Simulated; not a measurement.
# Minibands of NaF/NaH superlattices, part 4 of 4

How do the layer thicknesses change the gap of NaF/NaH? The crystals are NaF rock salt(001) and NaH rock salt(001), on a common net of side 3.323 Å (+0.0 % and -2.9 % against typed lattice constants near PBE's). Layer spacings come from each crystal relaxed along the normal on that net, and the joins take the mean spacing. The stacks are then relaxed. The first steps treat the bulk crystals alone. r2SCAN has lattice constants of its own, so the true strain differs.

r2SCAN DFT, plane waves, PAW files (the session's first sound run).

So far, gap on path (eV): step 3 (the bulk crystal and its band edges, strain -0.0001, crystal NaF rock salt(001)) 7.07; step 5 (the bulk crystal and its band edges, strain -0.029, crystal NaH rock salt(001)) 4.43; step 7 (band edges of the superlattice, atomic layers of each crystal 4×4, k-mesh 8×8×2) 4.18; step 10 (band edges of the superlattice, atomic layers of each crystal 1×1, k-mesh 8×8×6) 4.23.

### 11. Minibands and complex bands along the stacking, atomic layers of each crystal 1×1, k-mesh 8×8×6

This step: r2SCAN DFT, plane waves, PAW files; complex bands by layer matching along the plane's normal.

The whole cell is now the period, so open channels are minibands and Im kz is the decay through the stack.

Contents of input.yaml:

```yaml
crystal:
  lattice:
    - [3.323, 0.0, 0.0]
    - [0.0, 3.323, 0.0]
    - [0.0, 0.0, 4.6980287784]
  atoms:
    - { symbol: F, position: [0.0, 0.0, 0.0] }
    - { symbol: Na, position: [0.5, 0.5, 0.0] }
    - { symbol: H, position: [0.5, 0.5, 0.5] }
    - { symbol: Na, position: [0.0, 0.0, 0.5] }
kpoints:
  mp_grid: { grid: [8, 8, 6] }
scf:
  occupations: { method: fixed }
  max_iter: 120
hamiltonian:
  xc: r2scan
output:
  eigenvalues: true
  transmission:
    leads: [[0, 0]]
    kpoints: [[0.0, 0.0], [-0.5, -0.5]]
    e_range: [-1.5, 5.73]
    de: 0.1
```

Launch:

```bash
$ dft run input.yaml --threads 4 --pin off --max-ram 10240MiB --backend cpu --events-out ev --progress --plain --runs-dir out
```

Numbers of over 12 decimals in the logs are rounded to 6 here.

What it wrote:

```text
[...]
Crystal: 4 atoms, lattice volume = 51.877 Å³
Basis set: ecut = 500 eV, 1297 PW (Γ), exchange–correlation on 100×100×144 points (64 copies of the dense FFT grid, shifted against one another)
Bands: 17, of which v1, the nominal top of the filled ones, is band 13 counted from 1 (12 counted from 0)
Symmetry: 16 space group operations
[...]
k-points: 60 of 384
[...]
SCF iter   1: F=—  HF=-3806.440646 eV  |F-HF|=—  |Δ(HF+E_count)|=         —  Δρ=8.84e-3  dr2=2.27e-2  dr2_τ=2.61e-2  ethr=1.77e-3  ⟨swp⟩=4.0  Hψ=4147  notcnv=0  defer=97
[...]
SCF iter   6: F=-3806.471085 eV  HF=-3806.471085 eV  |F-HF|=2.36e-8  |Δ(HF+E_count)|=   1.08e-6  Δρ=9.07e-6  dr2=1.16e-8  dr2_τ=5.38e-9  ethr=3.85e-10  ⟨swp⟩=4.6  Hψ=3553  notcnv=0
SCF 1 converged in 6 iterations: F = -3806.471085 eV  dr2 = 1.16e-8
[...]
transmission: 7 of 14 steps passed
transmission: 14 of 14 steps passed
SCF converged after 6 iterations
Free energy (F): -3806.471085 eV
[...]
Internal energy: -3806.471085 eV  (E = F + TS)
E sigma→0 (E₀):  -3806.471085 eV
Fermi energy:    2.059400 eV
[...]
--- Band table (eV; the first three rows and the last of 60) ---
  k-point 0: bands = [... 9 lower, -1.6808, -1.2019, -1.2019, -0.4316, 9.4630, 9.6308, 13.0518, 15.5513]
  k-point 1: bands = [... 9 lower, -1.8657, -1.2027, -1.2027, -0.1564, 7.9423, 11.2996, 13.2414, 15.5176]
  k-point 2: bands = [... 9 lower, -2.1288, -1.2040, -1.2040, 0.3150, 6.7520, 12.8157, 13.8067, 15.3498]
  k-point 59: bands = [... 9 lower, -1.8243, -1.8243, -1.5325, 2.0594, 8.8731, 8.8731, 11.6857, 12.8689]
--- Transmission ---
  basis      : 113 plane waves across, 7 finite elements along
  points     : 2, as listed
[...]
crystal 0  : F1Na2H1, at the sites [0, 0], period 4.6980 Å: whole cells are its period
[...]
channels       : 0.000000e0 a spin
[...]
slowest decay  : 0.4000 /Å at (0.0000, 0.0000)
```

It took 3.9 s on 4 threads of Arm Neoverse V2, shared host; peak memory 0.54 GiB.

This step gave:

```
decay constant at the filling level, zone centre          : 0.4000 Å⁻¹
decay constant at the filling level, slowest listed point : 0.4 Å⁻¹
```

Lower lead, k parallel (0, 0); values up to 1.5 1/Å, a degenerate pair printed once or twice; energies at which all values exceed this have no row. The Im kz of the slowest decaying states by energy, zero at the highest filled level on the SCF mesh:

| energy (eV) | decay 1 (Å⁻¹) | decay 2 (Å⁻¹) | decay 3 (Å⁻¹) |
| --- | --- | --- | --- |
| -1.500 | 0.0576 | 1.14 | - |
| -1.000 | 0.288 | 1.14 | - |
| -0.500 | 0.368 | 1.13 | - |
| 0.000 | 0.410 | 1.13 | - |
| 0.500 | 0.430 | 1.13 | - |
| 1.000 | 0.434 | 1.13 | - |
| 1.500 | 0.425 | 1.12 | - |
| 2.000 | 0.405 | 1.12 | - |
| 2.500 | 0.373 | 1.11 | 1.48 |
| 3.000 | 0.327 | 1.10 | 1.44 |
| 3.500 | 0.261 | 1.09 | 1.39 |
| 4.000 | 0.151 | 1.08 | 1.35 |
| 4.500 | 1.07 | 1.30 | - |
| 5.000 | 1.06 | 1.25 | 1.50 |
| 5.500 | 1.04 | 1.19 | 1.46 |

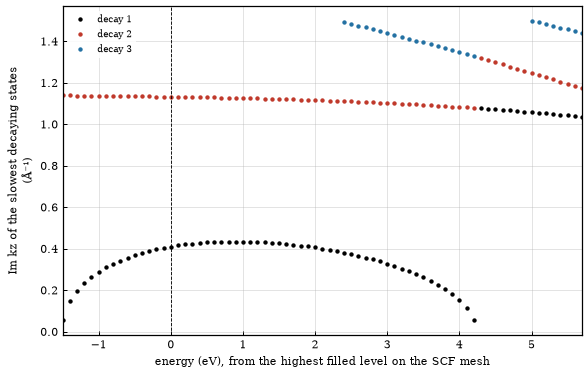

Im kz of the slowest decaying states, plotted against energy.

Lower lead, k parallel (-0.5, -0.5); values up to 1.5 1/Å, a degenerate pair printed once or twice; energies at which all values exceed this have no row. Im kz of the slowest decaying states against energy, zero at the highest filled level on the SCF mesh:

| energy (eV) | decay 1 (Å⁻¹) | decay 2 (Å⁻¹) | decay 3 (Å⁻¹) |
| --- | --- | --- | --- |
| -1.500 | 0.792 | 0.815 | 1.23 |
| -1.000 | 0.675 | 0.849 | 1.22 |
| -0.500 | 0.477 | 0.874 | 1.21 |
| 0.000 | 0.0107 | 0.891 | 1.19 |
| 0.500 | 0.509 | 0.903 | 1.16 |
| 1.000 | 0.613 | 0.911 | 1.13 |
| 1.500 | 0.665 | 0.915 | 1.10 |
| 2.000 | 0.693 | 0.916 | 1.07 |
| 2.500 | 0.708 | 0.914 | 1.03 |
| 3.000 | 0.713 | 0.910 | 0.988 |
| 3.500 | 0.710 | 0.902 | 0.942 |
| 4.000 | 0.702 | 0.890 | 0.892 |
| 4.500 | 0.688 | 0.831 | 0.879 |
| 5.000 | 0.670 | 0.763 | 0.864 |
| 5.500 | 0.646 | 0.679 | 0.845 |

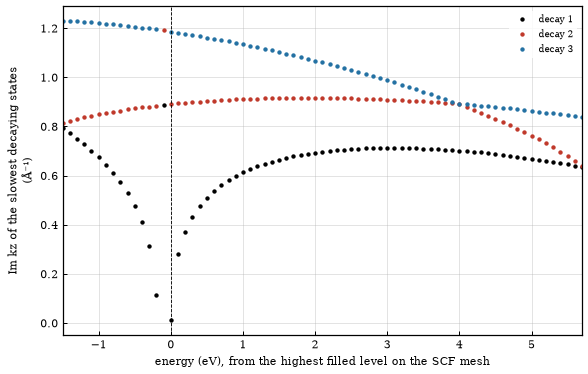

Im kz of the slowest decaying states, plotted against energy.

At the listed wavevectors the last open channel is at -0.10 eV and the next at +4.30 eV on the grid. At +2.10 eV, the grid energy nearest the filling level (the middle of the gap on the SCF mesh), the slowest state at the listed wavevectors decays with κ = 0.4 Å⁻¹, its amplitude falling by e over 2.5 Å.

### 12. Relaxing the interfaces, stack NaF 2 / NaH 4, atomic layers of each crystal 2×4

This step: r2SCAN DFT, plane waves, PAW files.

System of this step: NaF (2) / NaH (4). The cell holds 12 atoms: 2 F, 6 Na and 4 H. Cell: a = 3.323 Å, b = 3.323 Å, c = 14.237 Å, α = 90.0°, β = 90.0°, γ = 90.0°. Regions: 0: NaF, 4 atoms (2 F and 2 Na); 1: NaH, 8 atoms (4 H and 4 Na). The structure's axis is c.

The stack is relaxed at a fixed cell, since the spacings at the joins were only estimated. The total length stays as laid.

Contents of input.yaml:

```yaml
crystal:
  lattice:
    - [3.323, 0.0, 0.0]
    - [0.0, 3.323, 0.0]
    - [0.0, 0.0, 14.236570218]
  atoms:
    - { symbol: F, position: [0.0, 0.0, 0.0] }
    - { symbol: Na, position: [0.5, 0.5, 0.0] }
    - { symbol: F, position: [0.5, 0.5, 0.1599944659] }
    - { symbol: Na, position: [0.0, 0.0, 0.1599944659] }
    - { symbol: H, position: [0.0, 0.0, 0.3249930823] }
    - { symbol: Na, position: [0.5, 0.5, 0.3249930823] }
    - { symbol: H, position: [0.5, 0.5, 0.4949958494] }
    - { symbol: Na, position: [0.0, 0.0, 0.4949958494] }
    - { symbol: H, position: [0.0, 0.0, 0.6649986165] }
    - { symbol: Na, position: [0.5, 0.5, 0.6649986165] }
    - { symbol: H, position: [0.5, 0.5, 0.8350013835] }
    - { symbol: Na, position: [0.0, 0.0, 0.8350013835] }
kpoints:
  mp_grid: { grid: [8, 8, 2] }
scf:
  occupations: { method: fixed }
  max_iter: 120
hamiltonian:
  xc: r2scan
output:
  eigenvalues: false
  forces: true
relax:
  f_tol: 0.02
  max_steps: 40
```

What it wrote:

```text
[...]
Crystal: 12 atoms, lattice volume = 157.205 Å³
Basis set: ecut = 500 eV, 3979 PW (Γ), exchange–correlation on 100×100×432 points (64 copies of the dense FFT grid, shifted against one another)
Bands: 48, of which v1, the nominal top of the filled ones, is band 36 counted from 1 (35 counted from 0)
Symmetry: 16 space group operations
[...]
k-points: 30 of 128
[...]
- { symbol: F, position: [0.5, 0.5, 0.160443] }
    - { symbol: Na, position: [0, 0, 0.159788] }
    - { symbol: H, position: [0, 0, 0.325138] }
    - { symbol: Na, position: [0.5, 0.5, 0.323901] }
    - { symbol: H, position: [0.5, 0.5, 0.494640] }
    - { symbol: Na, position: [0, 0, 0.494764] }
    - { symbol: H, position: [0, 0, 0.665354] }
    - { symbol: Na, position: [0.5, 0.5, 0.665231] }
    - { symbol: H, position: [0.5, 0.5, 0.834856] }
    - { symbol: Na, position: [0, 0, 0.836094] }
[...]
[key lines of the parts left out:]
SCF converged after 2 iterations
Free energy (F): -10623.235691 eV
Fermi energy:    1.637315 eV
```

Run time: 16 s. Hardware: 4 threads; peak memory 0.86 GiB.

Step by step:

| step | energy less that of the first step (eV) | largest force component (eV/Å) |
| --- | --- | --- |
| 1 | 0.0000 | 0.0731 |
| 2 | 0.0018 | 0.0902 |
| 3 | -0.0014 | 0.0234 |
| 4 | -0.0018 | 0.0023 |

Relaxation step 2 was tried and not accepted.

The run keeps the 16 symmetry operations that it works with, so distortions that break them were not tested.

The atoms that moved most (Å):

| atom | dx | dy | dz | length |
| --- | --- | --- | --- | --- |
| Na12 | 0.000 | 0.000 | 0.016 | 0.016 |
| Na6 | 0.000 | 0.000 | -0.016 | 0.016 |
| F1 | 0.000 | 0.000 | -0.006 | 0.006 |
| F3 | 0.000 | 0.000 | 0.006 | 0.006 |
| H7 | 0.000 | 0.000 | -0.005 | 0.005 |
| H9 | 0.000 | 0.000 | 0.005 | 0.005 |

The largest force component on a free atom ends at 0.0023 eV/Å.

### 13. Band edges of the superlattice, atomic layers of each crystal 2×4, k-mesh 8×8×2

Another period, with its own band edges.

Contents of input.yaml:

```yaml
crystal:
  lattice:
    - [3.323, 0.0, 0.0]
    - [0.0, 3.323, 0.0]
    - [0.0, 0.0, 14.236570218]
  atoms:
    - { symbol: F, position: [0.0, 0.0, -0.0004489027] }
    - { symbol: Na, position: [0.5, 0.5, 0.0002063333] }
    - { symbol: F, position: [0.5, 0.5, 0.1604433686] }
    - { symbol: Na, position: [0.0, 0.0, 0.1597881325] }
    - { symbol: H, position: [0.0, 0.0, 0.3251381796] }
    - { symbol: Na, position: [0.5, 0.5, 0.3239008143] }
    - { symbol: H, position: [0.5, 0.5, 0.4946402663] }
    - { symbol: Na, position: [0.0, 0.0, 0.4947638746] }
    - { symbol: H, position: [0.0, 0.0, 0.6653541995] }
    - { symbol: Na, position: [0.5, 0.5, 0.6652305913] }
    - { symbol: H, position: [0.5, 0.5, 0.8348562862] }
    - { symbol: Na, position: [0.0, 0.0, 0.8360936516] }
kpoints:
  mp_grid: { grid: [8, 8, 2] }
  band_path: { path: [VBM, CBM], npoints: 24 }
scf:
  occupations: { method: fixed }
  max_iter: 120
hamiltonian:
  xc: r2scan
output:
  eigenvalues: true
  write_potential: true
  write_density: true
  volumetric_format: npy
```

What it wrote:

```text
[...]
Crystal: 12 atoms, lattice volume = 157.205 Å³
Basis set: ecut = 500 eV, 3979 PW (Γ), exchange–correlation on 100×100×432 points (64 copies of the dense FFT grid, shifted against one another)
Bands: 48, of which v1, the nominal top of the filled ones, is band 36 counted from 1 (35 counted from 0)
Symmetry: 16 space group operations
[...]
k-points: 30 of 128
[...]
--- Band table (eV; the first three rows and the last of 30) ---
  k-point 0: bands = [... 32 lower, -1.6258, -0.9278, -0.1213, 0.9352, 6.0562, 7.7697, 7.8690, 10.9640, ... 8 higher]
  k-point 1: bands = [... 32 lower, -1.6258, -1.0784, 0.0025, 0.8783, 6.2950, 6.8955, 9.2561, 9.4097, ... 8 higher]
  k-point 2: bands = [... 32 lower, -1.5539, -0.7952, 0.0374, 1.0213, 6.3377, 7.8541, 7.9334, 10.5784, ... 8 higher]
  k-point 29: bands = [... 32 lower, 1.5418, 1.5418, 1.6362, 1.6362, 7.3167, 7.3167, 8.0052, 8.0052, ... 8 higher]
[key lines of the parts left out:]
SCF converged after 7 iterations
Free energy (F): -10623.235691 eV
Fermi energy:    1.637316 eV
```

Elapsed: 19 s, on 4 threads; peak memory 0.84 GiB; 73 s of CPU time.

The searched edges give 4.42 eV, as on the mesh.

Between step 7 and this run (12 atoms and atomic layers of each crystal 2×4) the value for the gap on path moves from 4.18 eV to 4.42 eV.

### 14. Minibands and complex bands along the stacking, atomic layers of each crystal 2×4

This step: r2SCAN DFT, plane waves, PAW files; complex bands by layer matching along the plane's normal.

The whole cell is now the period, so open channels are minibands and Im kz is the decay through the stack.

Changes to input.yaml since step 13:

```diff
@@ -20,3 +20,2 @@
   mp_grid: { grid: [8, 8, 2] }
-  band_path: { path: [VBM, CBM], npoints: 24 }
 scf:
@@ -28,4 +27,6 @@
   eigenvalues: true
-  write_potential: true
-  write_density: true
-  volumetric_format: npy
+  transmission:
+    leads: [[0, 0]]
+    kpoints: [[0.0, 0.0], [-0.5, -0.5]]
+    e_range: [-1.5, 5.92]
+    de: 0.11
```

What it wrote:

```text
[...]
Crystal: 12 atoms, lattice volume = 157.205 Å³
Basis set: ecut = 500 eV, 3979 PW (Γ), exchange–correlation on 100×100×432 points (64 copies of the dense FFT grid, shifted against one another)
Bands: 48, of which v1, the nominal top of the filled ones, is band 36 counted from 1 (35 counted from 0)
Symmetry: 16 space group operations
[...]
k-points: 30 of 128
[...]
k-point 29: bands = [... 32 lower, 1.5418, 1.5418, 1.6362, 1.6362, 7.3167, 7.3167, 8.0052, 8.0052, ... 8 higher]
--- Transmission ---
  basis      : 113 plane waves across, 20 finite elements along
  points     : 2, as listed
[...]
crystal 0  : H4Na6F2, at the sites [0, 0], period 14.2366 Å: whole cells are its period
[...]
channels       : 0.000000e0 a spin
[...]
slowest decay  : 0.3843 /Å at (0.0000, 0.0000)
[key lines of the parts left out:]
SCF converged after 7 iterations
Free energy (F): -10623.235691 eV
Fermi energy:    1.637316 eV
```

Run time: 10 s. Hardware: 4 threads; peak memory 0.89 GiB; 39 s of CPU time.

Lower lead, k parallel (0, 0); values up to 1.266 1/Å, a degenerate pair printed once or twice; energies at which all values exceed this have no row. The Im kz of the slowest decaying states by energy, zero at the highest filled level on the SCF mesh:

| energy (eV) | decay 1 (Å⁻¹) | decay 2 (Å⁻¹) | decay 3 (Å⁻¹) |
| --- | --- | --- | --- |
| -1.500 | 0.130 | 1.23 | - |
| -0.950 | 0.167 | 1.22 | - |
| -0.510 | 0.211 | 1.21 | - |
| 0.040 | 0.327 | 1.20 | - |
| 0.480 | 0.368 | 1.19 | - |
| 1.030 | 0.393 | 1.17 | - |
| 1.470 | 0.399 | 1.16 | - |
| 2.020 | 0.392 | 1.14 | - |
| 2.460 | 0.375 | 1.13 | - |
| 3.010 | 0.338 | 1.11 | - |
| 3.450 | 0.294 | 1.10 | - |
| 4.000 | 0.206 | 1.08 | - |
| 4.550 | 1.06 | - | - |
| 4.990 | 0.0720 | 1.04 | 1.25 |
| 5.540 | 1.02 | 1.20 | - |

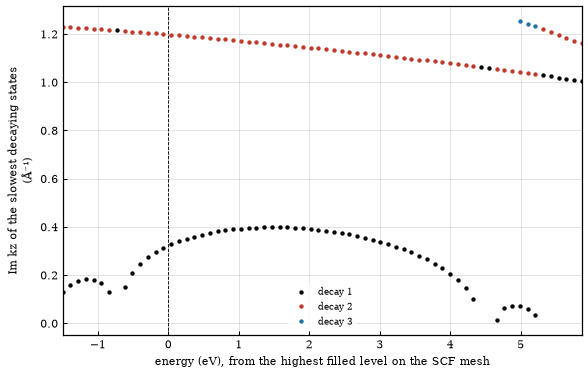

Im kz of the slowest decaying states against energy.

At the listed wavevectors the last open channel is at -0.73 eV and the next at +4.44 eV on the grid, wider than the gap, since narrow bands can fall between grid energies. At +2.24 eV, the grid energy nearest the filling level (the middle of the gap on the SCF mesh), the slowest state at the listed wavevectors decays with κ = 0.384 Å⁻¹, its amplitude falling by e over 2.6 Å.

### 15. What came out

* gap, 4+4 layers: 4.18 eV
* gap, 1+1 layers: 4.23 eV
* gap, 2+4 layers: 4.42 eV
* least decay at +2.10 eV, listed points, 4+4 layers: 0.408 Å⁻¹
* least decay at +2.10 eV, listed points, 1+1 layers: 0.4 Å⁻¹
* least decay at +2.24 eV, listed points, 2+4 layers: 0.384 Å⁻¹

**Reading.** The gap is smallest for 4+4 layers and largest for 2+4, a spread of 0.24 eV (4.18 to 4.42 eV). Only the first crystal's layer differs between these two. Thickening the first crystal alone, from 2 to 4 planes, takes the gap from 4.42 to 4.18 eV. r2SCAN still narrows gaps, if less than LDA and GGA do.

[Logs are printed without paths, hosts, clocks, repeated set-up lines and the standing remarks that a program may print on its own settings, such as how far it seeks lower states.]

[Hosts, paths, dates, database ids (printed as entryN), source tags and the programs' standing remarks are cut or masked in the printed files.]
